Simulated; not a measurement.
# The complex V_Ga-O_N in GaN (F-43m) at charge −2

One charge state (−2) of a complex in GaN (F-43m), run in a cell of 54 host atoms with 1 site emptied and O put on another atom's site.

Main program and level: unnamed code; plane-wave PAW DFT, r2SCAN; relaxation and single points of a defect supercell at fixed charge in a uniform background.

## Step 1: Starting point

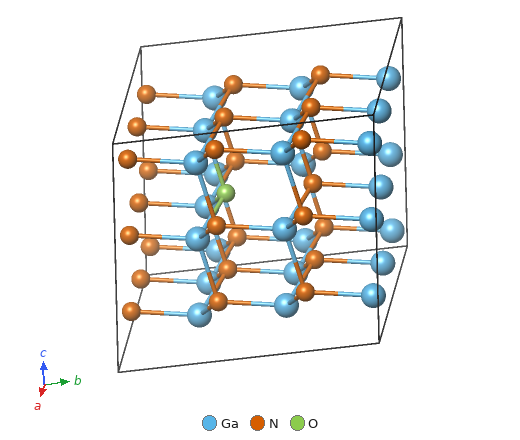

Start, viewed slightly off an axis; gallium blue, nitrogen orange, oxygen green.

The cell holds 53 atoms: 26 Ga, 26 N and 1 O. Its edges and angles: a = 9.542 Å, b = 9.542 Å, c = 9.542 Å, α = 60.0°, β = 60.0°, γ = 60.0°. It derives from GaN (space group F-43m). Nearest the centre at fractional (0.375, 0.542, 0.708): O30 at 0.97 Å, Ga46 at 2.45 Å, N34 at 2.45 Å, Ga29 at 2.45 Å, Ga25 at 2.45 Å, N18 at 2.45 Å, N35 at 2.45 Å, N28 at 3.33 Å. The cell carries charge −2.

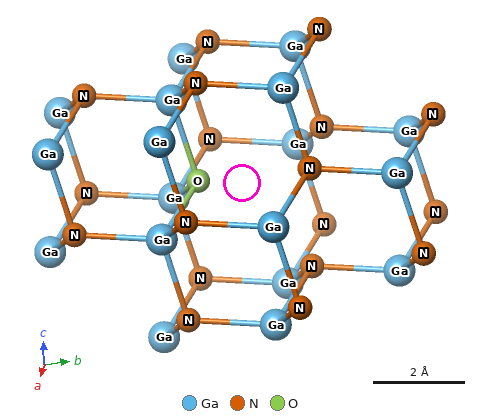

The atoms within 5 Å of the centre. A ring marks the centre wherever it is empty.

Coordinates:

```xyz
53
Lattice="0.0000 6.7473 6.7473 6.7473 0.0000 6.7473 6.7473 6.7473 0.0000" Properties=species:S:1:pos:R:3 pbc="T T T"
Ga    0.0000    0.0000    0.0000
N     1.1245    1.1245    1.1245
Ga    2.2491    2.2491    0.0000
N     3.3736    3.3736    1.1245
Ga    4.4982    4.4982    0.0000
N     5.6227    5.6227    1.1245
Ga    2.2491    0.0000    2.2491
N     3.3736    1.1245    3.3736
Ga    4.4982    2.2491    2.2491
N     5.6227    3.3736    3.3736
Ga    6.7473    4.4982    2.2491
N     7.8718    5.6227    3.3736
Ga    4.4982    0.0000    4.4982
N     5.6227    1.1245    5.6227
Ga    6.7473    2.2491    4.4982
N     7.8718    3.3736    5.6227
Ga    8.9964    4.4982    4.4982
N    10.1209    5.6227    5.6227
Ga    0.0000    2.2491    2.2491
N     1.1245    3.3736    3.3736
Ga    2.2491    4.4982    2.2491
N     3.3736    5.6227    3.3736
Ga    4.4982    6.7473    2.2491
N     5.6227    7.8718    3.3736
Ga    2.2491    2.2491    4.4982
N     3.3736    3.3736    5.6227
Ga    4.4982    4.4982    4.4982
N     5.6227    5.6227    5.6227
Ga    6.7473    6.7473    4.4982
O     7.8718    7.8718    5.6227
Ga    4.4982    2.2491    6.7473
N     5.6227    3.3736    7.8718
Ga    6.7473    4.4982    6.7473
N     7.8718    5.6227    7.8718
N    10.1209    7.8718    7.8718
Ga    0.0000    4.4982    4.4982
N     1.1245    5.6227    5.6227
Ga    2.2491    6.7473    4.4982
N     3.3736    7.8718    5.6227
Ga    4.4982    8.9964    4.4982
N     5.6227   10.1209    5.6227
Ga    2.2491    4.4982    6.7473
N     3.3736    5.6227    7.8718
Ga    4.4982    6.7473    6.7473
N     5.6227    7.8718    7.8718
Ga    6.7473    8.9964    6.7473
N     7.8718   10.1209    7.8718
Ga    4.4982    4.4982    8.9964
N     5.6227    5.6227   10.1209
Ga    6.7473    6.7473    8.9964
N     7.8718    7.8718   10.1209
Ga    8.9964    8.9964    8.9964
N    10.1209   10.1209   10.1209
```

Known beforehand: the electronic dielectric constant, 6.00, and the static one, 10.56, computed on the host (DFPT, PBEsol, on the r2SCAN cell), and a cell off the functional's own equilibrium shifts the ionic part.

The cell's shortest repeat is 9.5 Å.

## Step 2: Relaxing the atoms, r2SCAN

Each atom starts 0.05 Å or so off its site in a random direction: a symmetric start keeps its symmetry, and would miss off-centre moves and Jahn–Teller distortions. Forces are taken on a 2×2×2 shifted mesh. The cell holds 2 electrons more than the neutral one, with a uniform background that keeps it neutral on the whole.

Input file qm2.relax/input.yaml:

```yaml
crystal:
  lattice:
    - [0.0, 6.74729083, 6.74729083]
    - [6.74729083, 0.0, 6.74729083]
    - [6.74729083, 6.74729083, 0.0]
  atoms:
    - { symbol: Ga, position: [0.0, 0.0, 0.0] }
    - { symbol: "N", position: [0.08333333, 0.08333333, 0.08333333] }
    - { symbol: Ga, position: [0.0, 0.0, 0.33333333] }
    - { symbol: "N", position: [0.08333333, 0.08333333, 0.41666667] }
    - { symbol: Ga, position: [0.0, 0.0, 0.66666667] }
    - { symbol: "N", position: [0.08333333, 0.08333333, 0.75] }
    - { symbol: Ga, position: [0.0, 0.33333333, 0.0] }
    - { symbol: "N", position: [0.08333333, 0.41666667, 0.08333333] }
    - { symbol: Ga, position: [0.0, 0.33333333, 0.33333333] }
    - { symbol: "N", position: [0.08333333, 0.41666667, 0.41666667] }
    - { symbol: Ga, position: [0.0, 0.33333333, 0.66666667] }
    - { symbol: "N", position: [0.08333333, 0.41666667, 0.75] }
    - { symbol: Ga, position: [0.0, 0.66666667, 0.0] }
    - { symbol: "N", position: [0.08333333, 0.75, 0.08333333] }
    - { symbol: Ga, position: [0.0, 0.66666667, 0.33333333] }
    - { symbol: "N", position: [0.08333333, 0.75, 0.41666667] }
    - { symbol: Ga, position: [0.0, 0.66666667, 0.66666667] }
    - { symbol: "N", position: [0.08333333, 0.75, 0.75] }
    - { symbol: Ga, position: [0.33333333, 0.0, 0.0] }
    - { symbol: "N", position: [0.41666667, 0.08333333, 0.08333333] }
    - { symbol: Ga, position: [0.33333333, 0.0, 0.33333333] }
    - { symbol: "N", position: [0.41666667, 0.08333333, 0.41666667] }
    - { symbol: Ga, position: [0.33333333, 0.0, 0.66666667] }
    - { symbol: "N", position: [0.41666667, 0.08333333, 0.75] }
    - { symbol: Ga, position: [0.33333333, 0.33333333, 0.0] }
    - { symbol: "N", position: [0.41666667, 0.41666667, 0.08333333] }
    - { symbol: Ga, position: [0.33333333, 0.33333333, 0.33333333] }
    - { symbol: "N", position: [0.41666667, 0.41666667, 0.41666667] }
    - { symbol: Ga, position: [0.33333333, 0.33333333, 0.66666667] }
    - { symbol: O, position: [0.41666667, 0.41666667, 0.75] }
    - { symbol: Ga, position: [0.33333333, 0.66666667, 0.0] }
    - { symbol: "N", position: [0.41666667, 0.75, 0.08333333] }
    - { symbol: Ga, position: [0.33333333, 0.66666667, 0.33333333] }
    - { symbol: "N", position: [0.41666667, 0.75, 0.41666667] }
    - { symbol: "N", position: [0.41666667, 0.75, 0.75] }
    - { symbol: Ga, position: [0.66666667, 0.0, 0.0] }
    - { symbol: "N", position: [0.75, 0.08333333, 0.08333333] }
    - { symbol: Ga, position: [0.66666667, 0.0, 0.33333333] }
    - { symbol: "N", position: [0.75, 0.08333333, 0.41666667] }
    - { symbol: Ga, position: [0.66666667, 0.0, 0.66666667] }
    - { symbol: "N", position: [0.75, 0.08333333, 0.75] }
    - { symbol: Ga, position: [0.66666667, 0.33333333, 0.0] }
    - { symbol: "N", position: [0.75, 0.41666667, 0.08333333] }
    - { symbol: Ga, position: [0.66666667, 0.33333333, 0.33333333] }
    - { symbol: "N", position: [0.75, 0.41666667, 0.41666667] }
    - { symbol: Ga, position: [0.66666667, 0.33333333, 0.66666667] }
    - { symbol: "N", position: [0.75, 0.41666667, 0.75] }
    - { symbol: Ga, position: [0.66666667, 0.66666667, 0.0] }
    - { symbol: "N", position: [0.75, 0.75, 0.08333333] }
    - { symbol: Ga, position: [0.66666667, 0.66666667, 0.33333333] }
    - { symbol: "N", position: [0.75, 0.75, 0.41666667] }
    - { symbol: Ga, position: [0.66666667, 0.66666667, 0.66666667] }
    - { symbol: "N", position: [0.75, 0.75, 0.75] }
  host:
    repeats: [3, 3, 3]
    atoms:
      - { symbol: Ga, position: [0.0, 0.0, 0.0] }
      - { symbol: "N", position: [0.25, 0.25, 0.25] }
total_charge: -2
basis:
  ecutwfc: 500
  xc_grid: 2
hamiltonian:
  xc: r2scan
  pseudopotentials: { kind: paw, paw: { folder: soft_1 } }
kpoints:
  mp_grid: { grid: [2, 2, 2], shift: [0.5, 0.5, 0.5] }
scf:
  occupations: { method: fixed }
  max_iter: 100
output:
  forces: true
  charged_corrections:
    epsilon: 6.0
    static_epsilon: 10.56
    defect_position: [0.375, 0.541667, 0.708333]
relax:
  f_tol: 0.02
  max_steps: 80
  random_displacement: { amplitude: 0.05, seed: 7077 }
checkpoint:
  write: "../qm2.relax.run"
  compress: false
  write_wavefunctions: true
  write_every: 100000
```

Command:

```sh
dft run input.yaml --threads 4 --pin off --max-ram 15073MiB --backend cpu --events-out ev --progress --plain --runs-dir out
```

Numbers of over 12 decimals in the logs are rounded to 6 here.

The log of the run:

```text
[... repeated set-up lines and file paths are left out, and long positions are rounded to six places ...]
Engine: dft, aarch64-unknown-linux-gnu
Pseudopotentials: kind: paw
Pseudopotential: Ga, paw, valence charge 13, recommended cutoff 500 eV (meta_gga), soft_1/Ga.paw
Pseudopotential: N, paw, valence charge 5, recommended cutoff 500 eV (meta_gga), soft_1/N.paw
Pseudopotential: O, paw, valence charge 6, recommended cutoff 500 eV (meta_gga), soft_1/O.paw
Functional definition: r2SCAN
  parameter k0 = 0.174
  parameter k1 = 0.065
  parameter a1 = 4.9479
  exchange = r2scan_x(k0 = k0, k1 = k1, a1 = a1)
  correlation = r2scan_c
Crystal: 53 atoms, lattice volume = 614.353 Å³
Basis set: ecut = 500 eV, 15593 PW (Γ), exchange–correlation on 144×144×144 points (8 copies of the dense FFT grid, shifted against one another)
Bands: 291, of which v1, the nominal top of the filled ones, is band 238 counted from 1 (237 counted from 0)
Symmetry: 1 space group operations
k-points: 4 of 8 (time reversal used)
Non-local potential: Ga, projectors of the file, l = 0: 2, l = 1: 2, l = 2: 3, l = 3: 1
Non-local potential: N, projectors of the file, l = 0: 2, l = 1: 2, l = 2: 1
Non-local potential: O, projectors of the file, l = 0: 2, l = 1: 2, l = 2: 1
PAW form: soft (Blöchl's): semilocal exchange-correlation on the pseudo side does not see the compensation charge
PAW frozen core: Ga, regenerated for the run's functional (the file was generated under x = pbe(κ = 0.804, μ = 0.219515), c = pbe(β = 0.066725))
PAW frozen core: N, regenerated for the run's functional (the file was generated under x = pbe(κ = 0.804, μ = 0.219515), c = pbe(β = 0.066725))
PAW frozen core: O, regenerated for the run's functional (the file was generated under x = pbe(κ = 0.804, μ = 0.219515), c = pbe(β = 0.066725))
PAW one-centre angular grid: Ga, 590 points (default); XC on 160 Gauss nodes
PAW one-centre angular grid: N, 302 points (default); XC on 160 Gauss nodes
PAW one-centre angular grid: O, 302 points (default); XC on 160 Gauss nodes
Initial density: superposition of atomic densities (chi_scale 0.1, normalization cell, long waves kept (reshape's long-wave potential 0.36 eV rms))
Initial wavefunctions: pseudopotential atomic-orbital guess
Functional: x = r2scan, c = r2scan; τ floored in thin density (d = 2e-4 eV/Å³)
SCF iter   1: F=—  HF=-109139.152736 eV  |F-HF|=—  |Δ(HF+E_count)|=         —  Δρ=1.07e-1  dr2=6.77e1  dr2_τ=7.77e0  ethr=3.10e-3  ⟨swp⟩=4.0  Hψ=3089  notcnv=0  defer=195
preconditioner: auto → Resta (q_TF=auto, 2.615 Å⁻¹)  ε∞=4.5  [insulator: Δε(μ)=1.411 eV  Ē_g=17.426 eV  n_scr=168 (ndim 8)  ℏωp=32.7 eV  f_vac=0.001  ε∞_Penn≈4.5]
SCF iter   2: F=—  HF=-109126.752840 eV  |F-HF|=—  |Δ(HF+E_count)|=    1.24e1  Δρ=4.88e-2  dr2=9.06e0  dr2_τ=1.16e0  ethr=3.10e-3  ⟨swp⟩=3.0  Hψ=2258  notcnv=0  defer=199
SCF iter   3: F=—  HF=-109127.931325 eV  |F-HF|=—  |Δ(HF+E_count)|=    1.18e0  Δρ=1.97e-2  dr2=1.88e0  dr2_τ=1.40e-1  ethr=1.90e-3  ⟨swp⟩=2.2  Hψ=1940  notcnv=0  defer=198
SCF iter   4: F=—  HF=-109127.923951 eV  |F-HF|=—  |Δ(HF+E_count)|=   7.37e-3  Δρ=6.90e-3  dr2=2.45e-1  dr2_τ=3.56e-2  ethr=3.95e-4  ⟨swp⟩=3.5  Hψ=1946  notcnv=0  defer=204
SCF iter   5: F=—  HF=-109127.892279 eV  |F-HF|=—  |Δ(HF+E_count)|=   3.17e-2  Δρ=2.35e-3  dr2=2.12e-2  dr2_τ=9.47e-4  ethr=5.15e-5  ⟨swp⟩=2.2  Hψ=2238  notcnv=0  defer=203
SCF iter   6: F=—  HF=-109127.906673 eV  |F-HF|=—  |Δ(HF+E_count)|=   1.44e-2  Δρ=5.39e-4  dr2=1.74e-3  dr2_τ=8.85e-5  ethr=4.46e-6  ⟨swp⟩=2.0  Hψ=1936  notcnv=0  defer=204
SCF iter   7: F=—  HF=-109127.905717 eV  |F-HF|=—  |Δ(HF+E_count)|=   9.57e-4  Δρ=2.06e-4  dr2=2.64e-4  dr2_τ=1.50e-5  ethr=3.65e-7  ⟨swp⟩=2.2  Hψ=1983  notcnv=0  defer=204
SCF iter   8: F=—  HF=-109127.905751 eV  |F-HF|=—  |Δ(HF+E_count)|=   3.46e-5  Δρ=6.28e-5  dr2=2.29e-5  dr2_τ=1.68e-6  ethr=5.55e-8  ⟨swp⟩=2.0  Hψ=1976  notcnv=0  defer=204
SCF iter   9: F=—  HF=-109127.905772 eV  |F-HF|=—  |Δ(HF+E_count)|=   2.08e-5  Δρ=3.87e-5  dr2=1.07e-5  dr2_τ=1.32e-6  ethr=2.10e-9  ⟨swp⟩=4.0  Hψ=3677  notcnv=0
SCF iter  10: F=-109127.905770 eV  HF=-109127.905772 eV  |F-HF|=1.78e-6  |Δ(HF+E_count)|=   5.45e-7  Δρ=2.13e-5  dr2=2.69e-6  dr2_τ=4.69e-7  ethr=2.10e-9  ⟨swp⟩=4.0  Hψ=3430  notcnv=0
SCF 1 converged in 10 iterations: F = -109127.905770 eV  dr2 = 2.69e-6
  greatest PAW one-centre occupation: 0.995 electrons in one spin orbital (limit 2), on the Ga atom at site 20 (counted from 0), in its partial waves of l = 2
relax step   1: F+E_penalty+E_count = -109127.90576972 eV  Δ(F+E_penalty+E_count) = +0.000e0 eV  max|allowed force component| = 2.300e0 eV/Å  Δτ_max = 0.0000 Å  (10 SCF iters, dr2 threshold 1.00e-5 eV, accepted)
[... the SCF cycles and remarks between the steps are left out from here to the last step ...]
relax step   2: F+E_penalty+E_count = -109129.64210323 eV  Δ(F+E_penalty+E_count) = -1.736e0 eV  max|allowed force component| = 1.099e0 eV/Å  Δτ_max = 0.1409 Å  (6 SCF iters, dr2 threshold 1.00e-4 eV, accepted)
relax step   3: F+E_penalty+E_count = -109130.08595729 eV  Δ(F+E_penalty+E_count) = -4.439e-1 eV  max|allowed force component| = 1.741e-1 eV/Å  Δτ_max = 0.0651 Å  (6 SCF iters, dr2 threshold 7.54e-5 eV, accepted)
relax step   4: F+E_penalty+E_count = -109130.09338430 eV  Δ(F+E_penalty+E_count) = -7.427e-3 eV  max|allowed force component| = 1.119e-1 eV/Å  Δτ_max = 0.0322 Å  (7 SCF iters, dr2 threshold 1.89e-6 eV, accepted)
relax step   5: F+E_penalty+E_count = -109130.09625867 eV  Δ(F+E_penalty+E_count) = -2.874e-3 eV  max|allowed force component| = 3.342e-3 eV/Å  Δτ_max = 0.0072 Å  (6 SCF iters, dr2 threshold 7.82e-7 eV, accepted)
iter 1 solved again at ethr=5.63e-11 eV; its pass at ethr=3.10e-3 eV (dr2=2.68e-7 eV) is discarded
SCF iter   1: F=—  HF=-109130.096259 eV  |F-HF|=—  |Δ(HF+E_count)|=         —  Δρ=6.46e-6  dr2=2.68e-7  dr2_τ=3.42e-8  ethr=5.63e-11  ⟨swp⟩=1.0  Hψ=2952  notcnv=0  defer=191
SCF iter   2: F=-109130.096259 eV  HF=-109130.096259 eV  |F-HF|=5.65e-9  |Δ(HF+E_count)|=   4.30e-8  Δρ=2.08e-6  dr2=3.35e-8  dr2_τ=7.11e-9  ethr=2.10e-11  ⟨swp⟩=2.0  Hψ=4043  notcnv=0
SCF 6 converged in 2 iterations: F = -109130.096259 eV  dr2 = 3.35e-8
relax step   6: F+E_penalty+E_count = -109130.09625883 eV  Δ(F+E_penalty+E_count) = -1.516e-7 eV  max|allowed force component| = 3.331e-3 eV/Å  Δτ_max = 0.0000 Å  (2 SCF iters, accepted)
NSCF: frozen V_eff on 4 k-points
the band table was solved once a step of the walk had ended and its energy, with any forces and stress, was formed, with the checks that follow a solve (4587 applications of the Hamiltonian). They found nothing against the state; [...]
iter 1 solved again at ethr=7.04e-12 eV; its pass at ethr=3.10e-3 eV (dr2=3.35e-8 eV) is discarded
SCF iter   1: F=—  HF=-109130.096259 eV  |F-HF|=—  |Δ(HF+E_count)|=         —  Δρ=2.09e-6  dr2=3.35e-8  dr2_τ=7.12e-9  ethr=7.04e-12  ⟨swp⟩=1.0  Hψ=3236  notcnv=0
SCF iter   2: F=-109130.096259 eV  HF=-109130.096259 eV  |F-HF|=3.01e-9  |Δ(HF+E_count)|=   6.96e-9  Δρ=1.40e-6  dr2=1.60e-8  dr2_τ=2.46e-10  ethr=7.04e-12  ⟨swp⟩=3.0  Hψ=2996  notcnv=0
SCF 7 converged in 2 iterations: F = -109130.096259 eV  dr2 = 1.60e-8
NSCF: frozen V_eff on 4 k-points
the band table was solved once a step of the walk had ended and its energy, with any forces and stress, was formed, with the checks that follow a solve (3557 applications of the Hamiltonian). They found nothing against the state; [...]
SCF converged after 2 iterations
Free energy (F): -109130.096259 eV
Harris-Foulkes:  -109130.096259 eV  (|F-HF|=3.01e-9)
Internal energy: -109130.096259 eV  (E = F + TS)
E sigma→0 (E₀):  -109130.096259 eV
Fermi energy:    10.045338 eV
--- Per-component energies (eV) ---
  E_band       = -600.375098
  E_kinetic    = 6446.513071
  E_local      = -38616.579403  (includes V_loc(G=0)·N_el)
  E_nonlocal   = -1324.420102
  E_hartree    = 24127.880016
  E_xc         = -3101.439378
  E_vxc        = -3769.773211  (∫ρ·V_xc dr)
  E_paw        = -55842.249244  (= ΣΔE_a)
  E_vpaw       = -11799.300387  (= ΣTr[D̂ρ^β])
  E_aug_tail   = 0.000769  (compensation charges beyond the density's cutoff)
  E_vtau       = 207.427274  (kinetic-family band-sum trace: ∫τ·v_τ [+ j·A + Jᵃ·Aᵃ] dr)
  E_ewald      = -40802.021662
  E_core_change = -17.780325  (= ΣΔE_core)
  E_smearing   = -0.000000  (= −TS)
  E_closure    = -0.000000  (closes the sum)
  E_deformation_potential = -35.155329  (in the stress; not in F)
  Σ components = -109130.096259   (vs F -109130.096259, Δ=0.00e0)
--- Forces (eV/Å), atoms counted from 1 ---
  atom   1  Ga    -0.00018168    -0.00049983     0.00066317
  atom   2  N      0.00036408    -0.00038924    -0.00020775
  [... 9 atoms left out ...]
  atom  12  N      0.00021410    -0.00087295    -0.00136259
  [... 5 atoms left out ...]
  atom  18  N     -0.00068675     0.00187038     0.00065516
  [... 6 atoms left out ...]
  atom  25  Ga    -0.00295257    -0.00151907     0.00127111
  [... 2 atoms left out ...]
  atom  28  N     -0.00141539    -0.00178727    -0.00024710
  atom  29  Ga     0.00026272     0.00331557     0.00020197
  atom  30  O     -0.00025144     0.00155781    -0.00003895
  [... 2 atoms left out ...]
  atom  33  Ga    -0.00043882     0.00039699    -0.00024116
  atom  34  N      0.00053575     0.00040658    -0.00052412
  atom  35  N     -0.00046672    -0.00044100    -0.00025277
  [... 10 atoms left out ...]
  atom  46  Ga     0.00059562    -0.00022068    -0.00291587
  [... 7 atoms left out ...]
  max |Σ_I F_I| component: 4.64e-3 eV/Å
--- Charged-cell corrections in eV (Makov–Payne, q = -2.000 e, ε = 10.560) ---
  F (periodic)     = -109130.096259  (uncorrected; the corrections below are reported, never added to it)
  E_corr1          = +0.926584  (monopole, q²α_M/2εL)
  F Makov-Payne    = -109129.169675  (F + E_corr1; no measured alignment; for a localised charge, not one spread in a band: unchecked)
  no potential alignment in this run, which stands beside a crystal: run the host's input off dft write-host-input, and read the two finished runs by dft place-levels (neither reads a slab, a wire or a sheet, whose cell leaves a vacuum)
--- Band table (eV) ---
  k-point 0: bands = ["-10.6535", "-7.7252", "-7.2933", "-7.1505", [... 283 left out ...] "18.3380", "18.5074", "18.6264", "19.4609"]
  k-point 1: bands = ["-10.6532", "-7.5737", "-7.4071", "-7.2784", [... 283 left out ...] "18.1179", "18.1683", "18.6894", "18.9053"]
  [... further k-points left out ...]
--- Relaxed structure (6 steps of the walk, 6 accepted, 0 SCFs on fresh bases) ---
  F+E_penalty+E_count = -109130.09625883 eV   max|allowed force component| = 3.331e-3 eV/Å
  atoms:
    - { symbol: Ga, position: [0.000527, -0.001711, -7.880927175187935e-5] }
    - { symbol: N, position: [0.082745, 0.082892, 0.084230] }
    [... 9 atoms left out ...]
    - { symbol: N, position: [0.083640, 0.416471, 0.750739] }
    [... 5 atoms left out ...]
    - { symbol: N, position: [0.070676, 0.753227, 0.755134] }
    [... 6 atoms left out ...]
    - { symbol: Ga, position: [0.332083, 0.331799, 0.003323] }
    [... 2 atoms left out ...]
    - { symbol: N, position: [0.415933, 0.416473, 0.418469] }
    - { symbol: Ga, position: [0.332068, 0.331812, 0.666897] }
    - { symbol: O, position: [0.425532, 0.387798, 0.760378] }
    [... 2 atoms left out ...]
    - { symbol: Ga, position: [0.334131, 0.669988, 0.337423] }
    - { symbol: N, position: [0.420308, 0.753208, 0.405550] }
    - { symbol: N, position: [0.420329, 0.753254, 0.755147] }
    [... 10 atoms left out ...]
    - { symbol: Ga, position: [0.668467, 0.331823, 0.666899] }
    [... 7 atoms left out ...]
```

Wall time 5.7 min (4 threads of Arm Neoverse V2, shared host); peak memory 5.1 GiB.

[end of part 1 of 2]

[Logs are printed without paths, hosts, clocks, repeated set-up lines and the standing remarks that a program may print on its own settings, such as how far it seeks lower states.]

[Hosts, paths, dates, database ids (printed as entryN), source tags and the programs' standing remarks are cut or masked in the printed files.]

[A defect's name tells the site on which it was built; relaxed atoms can leave that site.]

[For some hosts the program warned that the k-mesh of the response run may be too coarse for force constants and the static dielectric constant; such warnings are not shown here.]
